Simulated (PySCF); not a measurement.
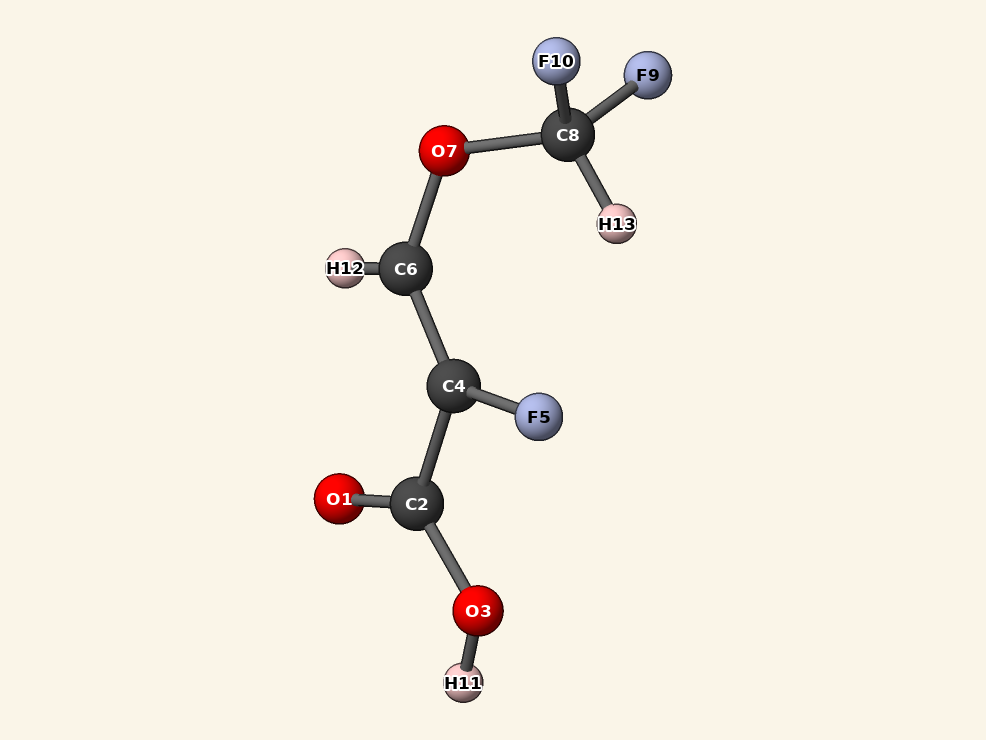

The questions are on isotropic NMR shieldings of the H atoms. Geometry: a frame of a GFN2-xTB molecular-dynamics simulation, not a minimum. Properties computed with GIAO PBE0/pcSseg-1 NMR shielding, non-relativistic, gas phase (PySCF 2.14.0).

List the isotropic NMR shieldings of the H atoms.

```json
{"atom": "H11", "σ (ppm)": "25.42"}
{"atom": "H12", "σ (ppm)": "24.43"}
{"atom": "H13", "σ (ppm)": "24.96"}
```

Run time: the PBE0/pcSseg-1 NMR shielding run behind this (13 atoms in its input) took 66 s of wall time on one thread (processor not recorded).
